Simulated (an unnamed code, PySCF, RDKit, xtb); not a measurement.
# Which structure has the formula CHF2OZn+?, part 2 of 2

Only the formula CHF2OZn+ is given (charge +1). Aim: find the structure of lowest free energy at 298.15 K, then its properties.

xtb, the unnamed code and PySCF; isolated molecules.

## 12. Density, orbitals and dipole (PBE0/def2-TZVPD)

The input, input.yaml:

```yaml
crystal:
  periodic: [false, false, false]
  atoms:
    - {symbol: C, position_ang: [1.188315, 0.590904, -0.716011]}
    - {symbol: F, position_ang: [0.822827, 1.136730, -1.823634]}
    - {symbol: F, position_ang: [2.211301, 1.152668, -0.190310]}
    - {symbol: O, position_ang: [0.625482, -0.365800, -0.207295]}
    - {symbol: Zn, position_ang: [-0.778434, -1.720252, -0.209466]}
    - {symbol: H, position_ang: [-1.846560, -2.785158, -0.168667]}
basis:
  gaussian:
    orbitals: def2-TZVPD
hamiltonian:
  xc: pbe0
total_charge: 1
output: {forces: true, orbitals: {seedname: orbitals}}
```

On the command line:

```
$ dft run input.yaml --threads 1 --pin off --max-ram 2610MiB --events-out events.jsonl --progress --plain --runs-dir runs
```

The program printed (excerpt; [...] marks lines left out):

```text
Warning: RAYON_NUM_THREADS=1 ignored (pool sized by the plan → 1); use --threads N
Functional definition: PBE0
  name "PBE0"
[...]
1340 factors; their error is unknown
[...]
mean field -56934.64276699 eV, -2092.3095299999 hartree, gradient 8.1e-6 eV, S^2 0.000000; 0 other end points of the search recorded, 0 dependent functions left out
[...]
reference -56934.64280681 eV, -2092.3095314631 hartree; 31, 31 occupied and 186, 186 virtual orbitals, 1340 factors
Total energy: -56934.64280681 eV, -2092.3095314631 hartree
Atom 0 at     1.188315     0.590904    -0.716011 Å, force    -0.283338    -0.412826     0.171399 eV/Å
Atom 1 at     0.822827     1.136730    -1.823634 Å, force     0.315438    -0.402120     0.870966 eV/Å
Atom 2 at     2.211301     1.152668    -0.190310 Å, force    -0.801511    -0.419099    -0.437877 eV/Å
Atom 3 at     0.625482    -0.365800    -0.207295 Å, force     0.679645     1.120633    -0.571556 eV/Å
Atom 4 at    -0.778434    -1.720252    -0.209466 Å, force     0.048342     0.071907    -0.031085 eV/Å
Atom 5 at    -1.846560    -2.785158    -0.168667 Å, force     0.041423     0.041505    -0.001848 eV/Å
Dipole moment:    -0.036338    -0.034874    -0.000299 e Å
```

It took 22 s on 1 thread of Intel Xeon at 2.50GHz (Skylake/Cascade Lake), shared host; peak memory 0.56 GiB.

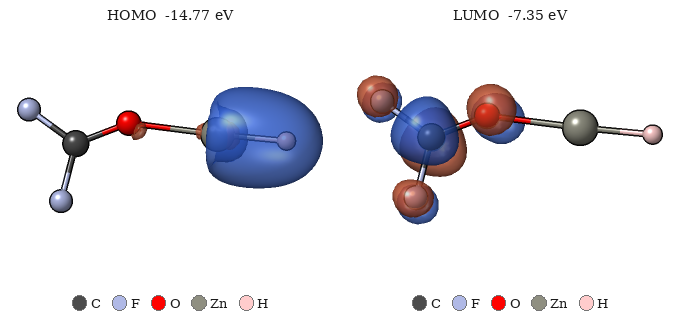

Frontier orbitals of this run, surfaces at ±0.2 Å^-3/2.

## 13. Frequencies after a tight-binding relaxation (GFN2-xTB)

The input, start.xyz:

```xyz
6
c037d
C      1.188315     0.590904    -0.716011
F      0.822827     1.136730    -1.823634
F      2.211301     1.152668    -0.190310
O      0.625482    -0.365800    -0.207295
Zn    -0.778434    -1.720252    -0.209466
H     -1.846560    -2.785158    -0.168667
```

On the command line:

```
$ xtb start.xyz --gfn 2 --ohess tight --chrg 1
```

The program printed (excerpt; [...] marks lines left out):

```text
* xtb version 6.7.1
[...]
          :  # basis functions                  21          :
[...]
          :  # electrons                        26          :
[...]
          :  Hamiltonian                  GFN2-xTB          :
[...]
          :  net charge                          1          :
          :  unpaired electrons                  0          :
[...]
   *** convergence criteria satisfied after 11 iterations ***
[...]
   *** GEOMETRY OPTIMIZATION CONVERGED AFTER 16 ITERATIONS ***
[...]
   *** convergence criteria satisfied after 3 iterations ***
[...]
         ::                     SUMMARY                     ::
         :::::::::::::::::::::::::::::::::::::::::::::::::::::
         :: total energy             -16.263843847306 Eh    ::
         :: gradient norm              0.000275791956 Eh/a0 ::
         :: HOMO-LUMO gap              5.800640723533 eV    ::
         ::.................................................::
         :: SCC energy               -16.347018549947 Eh    ::
         :: -> isotropic ES            0.208065943814 Eh    ::
         :: -> anisotropic ES          0.000999583084 Eh    ::
         :: -> anisotropic XC         -0.008549237655 Eh    ::
         :: -> dispersion             -0.002091391505 Eh    ::
         :: repulsion energy           0.083174702641 Eh    ::
         :: add. restraining           0.000000000000 Eh    ::
         :: total charge               1.000000000000 e     ::
         :::::::::::::::::::::::::::::::::::::::::::::::::::::
[...]
        13        2.0000           -0.7436977             -20.2370 (HOMO)
        14                         -0.5305282             -14.4364 (LUMO)
[...]
     #   Z          covCN         q      C6AA      α(0)
     1   6 C        2.426     0.584    17.917     6.903
     2   9 F        0.791    -0.038     9.692     3.677
     3   9 F        0.791    -0.038     9.691     3.677
     4   8 O        1.558    -0.175    17.016     5.566
     5  30 Zn       1.597     0.402   120.219    21.418
     6   1 H        0.894     0.266     0.821     1.418
[...]
          | TOTAL ENERGY              -16.263843847308 Eh   |
          | TOTAL ENTHALPY            -16.237002968883 Eh   |
          | TOTAL FREE ENERGY         -16.275688401415 Eh   |
          | GRADIENT NORM               0.000275658440 Eh/α |
[...]
```

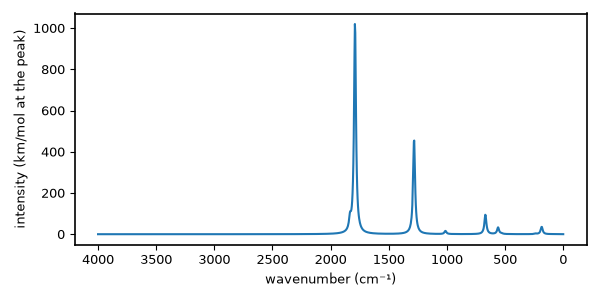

Harmonic infrared spectrum, unscaled, lines broadened by 10 cm⁻¹.

## 14. Electronic excitations (TD-B3LYP/def2-SVPD)

An in-house driver calls PySCF's response routines at TD-B3LYP/def2-SVPD; it has no typed input.

The program printed:

```text
coarse grid: 30872 points
cycle   1  E = -2092.1072019769  dE =  8.421e-01  |g| = 1.081e+00  |ddm| = 3.116e+00
cycle   2  E = -2091.7218779041  dE =  3.853e-01  |g| = 1.881e+00  |ddm| = 3.147e+00
cycle   3  E = -2092.2973652040  dE = -5.755e-01  |g| = 2.716e-01  |ddm| = 1.678e+00
cycle   4  E = -2092.3102866165  dE = -1.292e-02  |g| = 8.372e-02  |ddm| = 3.817e-01
cycle   5  E = -2092.3113225703  dE = -1.036e-03  |g| = 1.484e-02  |ddm| = 5.835e-02
cycle   6  E = -2092.3113566137  dE = -3.404e-05  |g| = 7.237e-03  |ddm| = 2.880e-02
cycle   7  E = -2092.3113639773  dE = -7.364e-06  |g| = 1.332e-03  |ddm| = 6.324e-03
final grid: 64040 points
cycle   8  E = -2092.3113387185  dE =  2.665e-07  |g| = 2.028e-03  |ddm| = 4.001e-03
cycle   9  E = -2092.3113375202  dE =  1.198e-06  |g| = 3.461e-03  |ddm| = 5.362e-03
cycle  10  E = -2092.3113393091  dE = -1.789e-06  |g| = 3.551e-04  |ddm| = 3.473e-03
cycle  11  E = -2092.3113393331  dE = -2.403e-08  |g| = 7.280e-05  |ddm| = 3.282e-04
cycle  12  E = -2092.3113393341  dE = -9.613e-10  |g| = 3.719e-06  |ddm| = 1.017e-04
converged SCF energy = -2092.3113393341

Static polarisability (au): isotropic 36.268, principal 26.628 32.078 50.098

Singlet excitations
state   eV       nm        f      main configurations
  1   6.0105    206.3   0.01030   H->L 0.99
  2   7.1984    172.2   0.00019   H-1->L 0.98
  3   7.8424    158.1   0.41262   H->L+1 0.93
  4   8.2534    150.2   0.25153   H->L+2 0.96
  5   8.4156    147.3   0.25410   H->L+3 0.98
  6   8.9767    138.1   0.05115   H-1->L+1 0.97
  7   9.3743    132.3   0.00004   H-3->L 0.99
  8   9.4065    131.8   0.35649   H-2->L 0.77, H->L+4 0.17

Triplet excitations (Tamm-Dancoff, eV): 5.4995 5.8407 6.8087
```

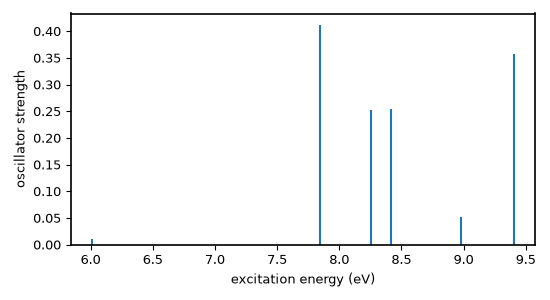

Vertical excitations as sticks.

The roots found:

```
excited state  energy (eV)  strength
            1        6.011    0.0103
            2        7.198    0.0002
            3        7.842    0.4126
            4        8.253    0.2515
            5        8.416    0.2541
            6        8.977    0.0512
            7        9.374    0.0000
            8        9.406    0.3565
```

## 15. NMR shieldings (GIAO PBE0/pcSseg-1)

An in-house driver calls PySCF's response routines at GIAO PBE0/pcSseg-1; it has no typed input.

The program printed:

```text
coarse grid: 30872 points
cycle   1  E = -2091.7332326065  dE =  8.191e-01  |g| = 1.327e+00  |ddm| = 2.398e+00
cycle   2  E = -2091.3781496968  dE =  3.551e-01  |g| = 2.291e+00  |ddm| = 1.428e+00
cycle   3  E = -2091.9481759362  dE = -5.700e-01  |g| = 1.718e-01  |ddm| = 8.016e-01
cycle   4  E = -2091.9503015092  dE = -2.126e-03  |g| = 1.476e-01  |ddm| = 1.701e-01
cycle   5  E = -2091.9536740470  dE = -3.373e-03  |g| = 1.553e-02  |ddm| = 6.298e-02
cycle   6  E = -2091.9537052649  dE = -3.122e-05  |g| = 9.117e-03  |ddm| = 1.024e-02
cycle   7  E = -2091.9537134869  dE = -8.222e-06  |g| = 1.207e-03  |ddm| = 4.050e-03
final grid: 64040 points
cycle   8  E = -2091.9537103275  dE =  3.993e-08  |g| = 1.612e-03  |ddm| = 1.767e-03
cycle   9  E = -2091.9537099402  dE =  3.873e-07  |g| = 2.638e-03  |ddm| = 1.685e-03
cycle  10  E = -2091.9537106291  dE = -6.889e-07  |g| = 2.671e-04  |ddm| = 8.952e-04
cycle  11  E = -2091.9537106364  dE = -7.285e-09  |g| = 5.430e-05  |ddm| = 1.234e-04
cycle  12  E = -2091.9537106369  dE = -4.584e-10  |g| = 3.136e-06  |ddm| = 3.316e-05
converged SCF energy = -2091.9537106369

GIAO shielding tensors (ppm)
atom      isotropic    diamagn.    paramagn.     s11        s22        s33       span
  0 C       25.463     248.610    -223.147    -43.742     42.045     78.087    121.829
  1 F      143.790     467.243    -323.453    -55.815    224.841    262.344    318.159
  2 F      148.441     465.542    -317.102    -43.678    234.120    254.879    298.557
  3 O       94.803     396.912    -302.109    -47.546     70.288    261.665    309.211
  4 Zn    2031.499    2518.931    -487.433   1790.021   1800.511   2503.964    713.943
  5 H       25.410      24.462       0.949     18.595     18.746     38.890     20.295
```

Isotropic shieldings, averaged over atoms that the bond graph makes equivalent (absolute, not shifts):

```
 atoms  shielding (ppm)
    C1             25.5
F2, F3            146.1
    O4             94.8
   Zn5           2031.5
    H6            25.41
```

## 16. One electron fewer at the same geometry (PBE0/def2-TZVPD)

input.yaml: that of step 12 with these lines changed.

```diff
@@ -10,7 +10,5 @@
 basis:
-  gaussian:
-    orbitals: def2-TZVPD
-hamiltonian:
-  xc: pbe0
-total_charge: 1
-output: {forces: true, orbitals: {seedname: orbitals}}
+  gaussian: {orbitals: def2-TZVPD}
+total_charge: 2
+magnetization: {spin_polarized: true, initial_magnetization: 1}
+hamiltonian: {xc: {name: PBE0}}
```

On the command line:

```
$ dft run input.yaml --threads 1 --pin off --max-ram 2610MiB --events-out events.jsonl --progress --plain --runs-dir runs
```

The program printed:

```text
Warning: RAYON_NUM_THREADS=1 ignored (pool sized by the plan → 1); use --threads N
[... 2 set-up lines as earlier in the session ...]
  parameter a = 0.25
  parameter kappa = 0.804
  parameter beta = 0.06672455060314922
  exchange = (1 - a)*pbe_x(kappa = kappa, mu = beta*pi^2/3) + a*exact_x
  correlation = pbe_c(beta = beta)
1340 factors; their error is unknown
mean field evaluation 1: about -56830.3205 eV, gradient 1.4e2 eV
mean field evaluation 2: about -54892.3031 eV, gradient 4.6e2 eV
mean field evaluation 4: about -56777.1064 eV, gradient 1.4e2 eV
mean field evaluation 8: about -56916.5453 eV, gradient 9.9e0 eV
mean field evaluation 16: about -56917.1294 eV, gradient 5.1e-2 eV
mean field -56917.12941778 eV, -2091.6659262874 hartree, gradient 3.3e-5 eV, S^2 0.754287; 2 other end points of the search recorded, 0 dependent functions left out
reference -56917.12946459 eV, -2091.6659280077 hartree; 31, 30 occupied and 186, 187 virtual orbitals, 1340 factors
Total energy: -56917.12946459 eV, -2091.6659280077 hartree
```

Run time: 41 s. Hardware: 1 thread of Intel Xeon at 2.50GHz (Skylake/Cascade Lake), shared host; peak memory 0.68 GiB.

Difference from the parent: 17.51 eV.

## 17. One electron more at the same geometry (PBE0/def2-TZVPD)

input.yaml: that of step 16 with these lines changed.

```diff
@@ -1 +1,3 @@
+basis:
+  gaussian: {orbitals: def2-TZVPD}
 crystal:
@@ -9,6 +11,4 @@
     - {symbol: H, position_ang: [-1.846560, -2.785158, -0.168667]}
-basis:
-  gaussian: {orbitals: def2-TZVPD}
-total_charge: 2
 magnetization: {spin_polarized: true, initial_magnetization: 1}
+scf: {lower_state_search: "off"}
 hamiltonian: {xc: {name: PBE0}}
```

On the command line:

```
$ dft run input.yaml --threads 1 --pin off --max-ram 2610MiB --events-out events.jsonl --progress --plain --runs-dir runs
```

The program printed (excerpt; [...] marks lines left out):

```text
Warning: RAYON_NUM_THREADS=1 ignored (pool sized by the plan → 1); use --threads N
[... 2 set-up lines as earlier in the session ...]
[...]
1340 factors; their error is unknown
[...]
mean field -56939.76031415 eV, -2092.4975963894 hartree, gradient 8.9e-6 eV, S^2 0.757295; 0 other end points of the search recorded, 0 dependent functions left out
reference -56939.76036652 eV, -2092.4975983139 hartree; 32, 31 occupied and 185, 186 virtual orbitals, 1340 factors
Total energy: -56939.76036652 eV, -2092.4975983139 hartree
Checks for a lower state left out: stability, starts, cluster_reference, orbital_swaps, neighbouring_geometries, increment
```

Run time: 24 s. Hardware: 1 thread of Intel Xeon at 2.50GHz (Skylake/Cascade Lake), shared host; peak memory 0.6 GiB.

Parent less the species with the added electron: 5.12 eV.

## 18. The triplet at the same geometry (PBE0/def2-TZVPD)

input.yaml: that of step 17 with these lines changed.

```diff
@@ -1,3 +1,4 @@
 basis:
-  gaussian: {orbitals: def2-TZVPD}
+  gaussian:
+    orbitals: def2-TZVPD
 crystal:
@@ -11,4 +12,7 @@
     - {symbol: H, position_ang: [-1.846560, -2.785158, -0.168667]}
-magnetization: {spin_polarized: true, initial_magnetization: 1}
-scf: {lower_state_search: "off"}
-hamiltonian: {xc: {name: PBE0}}
+total_charge: 1
+magnetization:
+  spin_polarized: true
+  initial_magnetization: 2
+hamiltonian:
+  xc: {name: PBE0}
```

On the command line:

```
$ dft run input.yaml --threads 1 --pin off --max-ram 2610MiB --events-out events.jsonl --progress --plain --runs-dir runs
```

The program printed (excerpt; [...] marks lines left out):

```text
Warning: RAYON_NUM_THREADS=1 ignored (pool sized by the plan → 1); use --threads N
[... 7 set-up lines as earlier in the session ...]
1340 factors; their error is unknown
mean field evaluation 1: about -56910.0885 eV, gradient 7.1e1 eV
mean field evaluation 2: about -56660.9031 eV, gradient 2.1e2 eV
mean field evaluation 4: about -56912.8595 eV, gradient 4.9e1 eV
mean field evaluation 8: about -56928.7698 eV, gradient 4.0e0 eV
mean field evaluation 16: about -56928.9617 eV, gradient 6.5e-2 eV
mean field evaluation 32: about -56928.7905 eV, gradient 1.4e0 eV
mean field -56928.96173538 eV, -2092.1007559390 hartree, gradient 5.8e-5 eV, S^2 2.002104; 4 other end points of the search recorded, 0 dependent functions left out
reference -56928.96178187 eV, -2092.1007576474 hartree; 32, 30 occupied and 185, 187 virtual orbitals, 1340 factors
Total energy: -56928.96178187 eV, -2092.1007576474 hartree
```

Wall time 55 s (1 thread of Intel Xeon at 2.50GHz (Skylake/Cascade Lake), shared host); peak memory 0.68 GiB.

It lies 5.68 eV above the singlet.

## 19. Outcome

The summary covers parts 1 to 2.

```
                                                      quantity                                                                    value
                                        lowest structure found                                            F[C+](F)[O][ZnH], singlet, Cs
                                                        funnel  18 starts, 16 minima at GFN2-xTB, 7 screening runs, 3 relaxed, 1 ranked
harmonic wavenumbers, lowest and highest (PBE-D3(BJ)/def2-SVP)                                                         54 and 1945 cm⁻¹
                           rotational constants, same geometry                                            0.3846, 0.04387, 0.03938 cm⁻¹
                                 HOMO energy (PBE0/def2-TZVPD)                                                                -14.77 eV
                                 LUMO energy (PBE0/def2-TZVPD)                                                                 -7.35 eV
                               HOMO–LUMO gap (PBE0/def2-TZVPD)                                                                  7.43 eV
                        lowest excitation (TD-B3LYP/def2-SVPD)                                                      6.01 eV (f = 0.010)
                  strongest of the states computed, same level                                                      7.84 eV (f = 0.413)
           lowest triplet excitation, same level, Tamm-Dancoff                                                                  5.50 eV
                                    vertical ionisation energy                                                                 17.51 eV
                vertical recombination energy (electron added)                                                                  5.12 eV
                                 vertical triplet less singlet                                                                 +5.68 eV
```

The search ends on `F[C+](F)[O][ZnH]`. Only this structure reached the final ranking, so no rival was compared at the last level. Lowest found is not proven lowest: the search is finite, and each finalist counts with one conformer. Patterns outside the rules of the enumeration were met only by chance.
